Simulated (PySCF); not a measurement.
**LaC (quartet): density, localisation and related maps**

```xyz
2

La    0.0000    0.0000   -0.1695
C     0.0000    0.0000    1.9625
```

Core potentials replace the inner electrons of La.

Method: PBE0/def2-TZVPP, non-relativistic Hamiltonian with scalar-relativistic core potentials where named, at a bond length of 2.132 Å (PySCF 2.14.0).

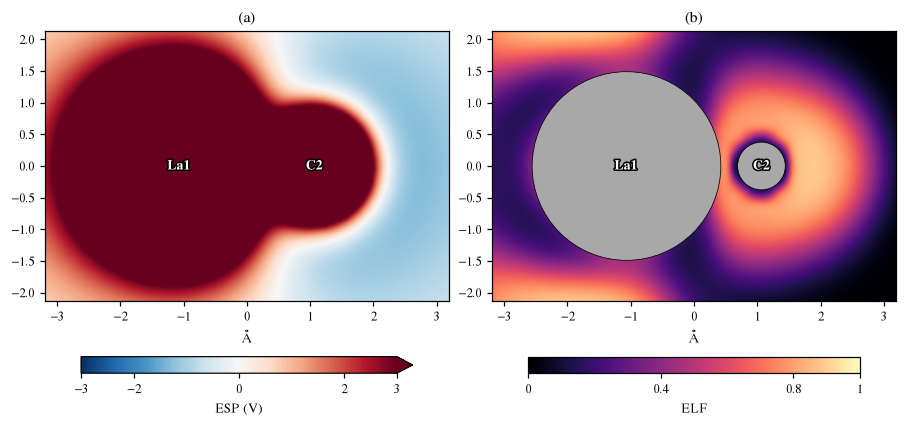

Figure 1. (a) electrostatic potential; (b) electron localisation function on a plane that holds the molecular axis. Grey discs cover the atomic cores in the ELF map.

Q: Read the bonding off the picture.

A: Atoms in the plane: La and C.
C–La (2.13 Å): the ELF peaks at about 0.80 in the valence shell of C, 0.6 Å from its nucleus, and is about 0.45 at the midpoint.
In this plane, outside the dense part of the molecule, the potential is most negative (−1.3 V) near C2.

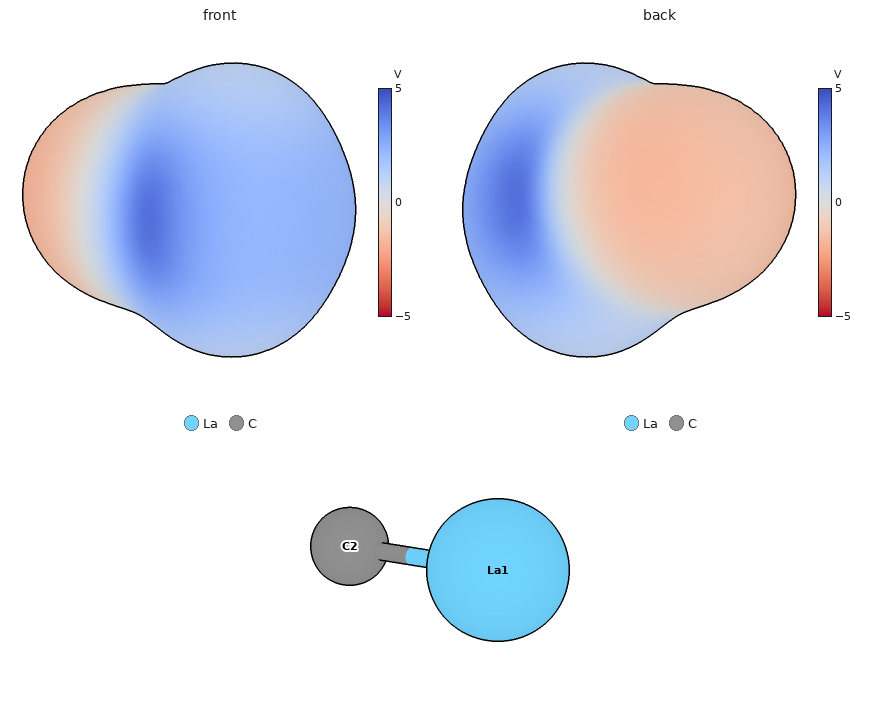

Figure 2. The electrostatic potential painted on the density surface at 0.002 e/bohr³, seen from the front and from behind; the colour scale runs from red (negative) to blue (positive). The bare structure is drawn below in the same view.

Q: Where is the surface potential most negative and most positive?

A: The most negative region (about −1.7 V) lies over C2, the most positive (about +4.1 V) over La1.
